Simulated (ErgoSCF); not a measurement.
# One shape, several levels: BHClF (SMILES FBCl)

Aim: a comparison of 6 runs (HF/STO-3G, HF/3-21G, HF/def2-SVP, B3LYP/6-31G*, PBE0/def2-SVP, CAM-B3LYP/6-311G**) of BHClF. 

The results are computed with ErgoSCF 3.8.

2 further runs of the same task are left out: 2 set aside as unsound or not needed.

### 1 Starting point

BHClF has 4 atoms, charge 0, and is taken as a singlet. SMILES: `FBCl`. The coordinates come from a GFN2-xTB relaxation.

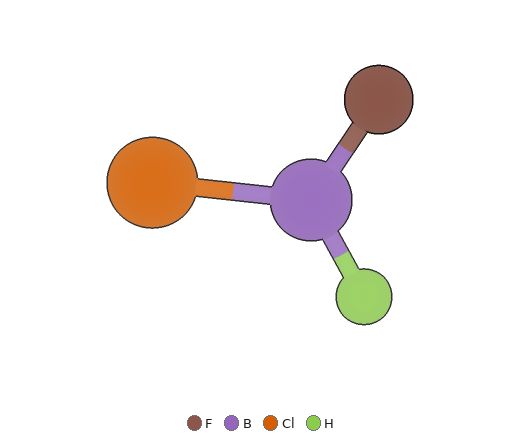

The structure, seen from a chosen angle (fluorine brown, boron purple, chlorine orange, hydrogen green).

### 2 A single-point energy at HF/STO-3G (run 1)

File molecule.xyz:

```xyz
4
BClFH
F      1.216880     0.295260    -0.451310
B      0.063640    -0.063360     0.071170
Cl    -1.351000     0.578040    -0.593990
H      0.070480    -0.809940     0.974130
```

File run.inp:

```
# single point, BClFH
set_nthreads(1)
scf.output_mulliken_pop = 1
spin_polarization = 0
basis = "STO-3G"
tmpdir = "."
scf.max_number_of_iterations = 120
scf.use_diagonalization = 1
molecule "molecule.xyz"
run "HF"
```

The basis set STO-3G is read from a file made from the Basis Set Exchange's data (not shown).

Launch:

```console
$ ergo run.inp
```

Standard output:

```text
[...]
INSC SCF_general constructor, number of basis functions: 20
[...]
INSC Energy   1 =       -530.25943430024
[...]
INDE E_LUMO =          0.24501674414
[...]
INSC Energy  11 =       -577.65831589002  ( diff     -0.000000000008981 )
[...]
RESC CONVERGED after  11 iterations.
RESC FINAL ENERGY:       -577.65831589002
[...]
INSC SCF: dipole_moment_x [atomic units] =       0.39506871
INSC SCF: dipole_moment_y [atomic units] =      -0.24384510
INSC SCF: dipole_moment_z [atomic units] =       0.26325562
[...]
```

Wall time 1.1 s (1 thread of Arm Neoverse V1, shared host); peak memory 0.26 GiB.

### 3 A single-point energy at HF/3-21G (run 2)

File input.ego:

```
set_nthreads(1)
molecule_inline
F      2.29956993     0.55796054    -0.85285230
B      0.12026217    -0.11973305     0.13449181
Cl    -2.55301999     1.09233729    -1.12247842
H      0.13318790    -1.53056478     1.84083891
EOF
basis = "3-21G"
scf.use_diagonalization = 1
tmpdir = "."
scf.output_mulliken_pop = 1
scf.max_number_of_iterations = 120
run "HF"
```

The basis set 3-21G is read from a file made from the Basis Set Exchange's data (not shown).

Launch:

```console
$ ergo input.ego
```

Standard output:

```text
[...]
INSC SCF_general constructor, number of basis functions: 33
[...]
INSC Energy   1 =       -391.51559595208
[...]
INDE E_LUMO =          0.10757109644
[...]
INSC Energy  17 =       -581.41332485224  ( diff     -0.000000000002501 )
[...]
RESC CONVERGED after  17 iterations.
RESC FINAL ENERGY:       -581.41332485224
[...]
INSC SCF: dipole_moment_x [atomic units] =       0.10514581
INSC SCF: dipole_moment_y [atomic units] =      -0.33871692
INSC SCF: dipole_moment_z [atomic units] =       0.40035894
[...]
```

Wall time 1.6 s (1 thread of Arm Neoverse V1, shared host); peak memory 0.26 GiB.

Runs 3 to 4 aren't shown in full; the table further down has their settings and results.

### 4 A single-point energy at PBE0/def2-SVP (run 5)

File job.ego:

```
set_nthreads(1)
scf.output_mulliken_pop = 1
XC.sparse_mode = 0
basis = "def2-SVP"
tmpdir = "."
scf.use_diagonalization = 1
XC.radint = 1e-11
scf.max_number_of_iterations = 120
XC.angint = 41
molecule_inline
F  2.29956993 0.55796054 -0.85285230
B  0.12026217 -0.11973305 0.13449181
Cl -2.55301999 1.09233729 -1.12247842
H  0.13318790 -1.53056478 1.84083891
EOF
run "PBE0"
```

The basis set def2-SVP is read from a file made from the Basis Set Exchange's data (not shown).

Launch:

```console
$ ergo < job.ego
```

Standard output:

```text
[...]
INDF Weighted mixed functional:
[...]
INSC Energy   1 =       -293.55970085040
[...]
INDE E_LUMO =         -0.02624867007
[...]
INSC Energy  17 =       -585.05887598105  ( diff      0.000000000001364 )
[...]
RESC CONVERGED after  17 iterations.
RESC FINAL ENERGY:       -585.05887598105
[...]
INSC SCF: dipole_moment_x [atomic units] =      -0.13847228
INSC SCF: dipole_moment_y [atomic units] =      -0.13184147
INSC SCF: dipole_moment_z [atomic units] =       0.16952963
[...]
```

It took 11 s on 1 thread of Arm Neoverse V1, shared host; peak memory 0.26 GiB.

### 5 The energy at CAM-B3LYP/6-311G(d,p) (run 6)

File input.xyz:

```xyz
4
BClFH
F      1.216880     0.295260    -0.451310
B      0.063640    -0.063360     0.071170
Cl    -1.351000     0.578040    -0.593990
H      0.070480    -0.809940     0.974130
```

File run.inp:

```
set_nthreads(1)
molecule "input.xyz"
scf.use_diagonalization = 1
XC.sparse_mode = 0
tmpdir = "."
basis = "6-311G**"
charge = 0
spin_polarization = 0
scf.output_mulliken_pop = 1
XC.angint = 41
XC.radint = 1e-11
scf.max_number_of_iterations = 120
run "Camb3lyp"
```

The basis set 6-311G** is read from a file made from the Basis Set Exchange's data (not shown).

Launch:

```console
$ ergo run.inp
```

Standard output:

```text
[...]
INSC SCF_general constructor, number of basis functions: 68
[...]
INSC Energy   1 =       -322.64003223315
[...]
INDE E_LUMO =          0.00899414079
[...]
INSC Energy  17 =       -585.60141963397  ( diff     -0.000000000002274 )
[...]
RESC CONVERGED after  17 iterations.
RESC FINAL ENERGY:       -585.60141963397
[...]
INSC SCF: dipole_moment_x [atomic units] =      -0.04851130
INSC SCF: dipole_moment_y [atomic units] =      -0.18799851
INSC SCF: dipole_moment_z [atomic units] =       0.23041787
[...]
```

Wall time 17 s (1 thread of Arm Neoverse V1, shared host); peak memory 0.26 GiB.

### 6 The series

```
run                               level  integration grid  radint  energy (Eh)  dipole moment (D)  wall time
  1                           HF/STO-3G                 –       –  -577.658316               1.36      1.1 s
  2                            HF/3-21G                 –       –  -581.413325               1.36      1.6 s
  3                         HF/def2-SVP                 –       –  -584.055655               0.95       11 s
  4  B3LYP/6-31G* (spherical functions)             Turbo   1e-11  -585.574191               0.60      9.9 s
  5                       PBE0/def2-SVP             Turbo   1e-11  -585.058876               0.65       11 s
  6                  CAM-B3LYP/6-311G**             Turbo   1e-11  -585.601420               0.77       17 s
```

### 7 What came out

| quantity | value |
| --- | --- |
| run 6: total energy | -585.60142 Eh |
| run 6: dipole moment | 0.77 D |

The dipole moment (its size) runs from 0.60 D (B3LYP/6-31G*) to 1.36 D (HF/3-21G). The two ends differ in method and basis. Totals of different functionals can't be ranked against each other. In run 1 the basis is minimal, so the values are rough. All runs together took 51 s, the longest 17 s.
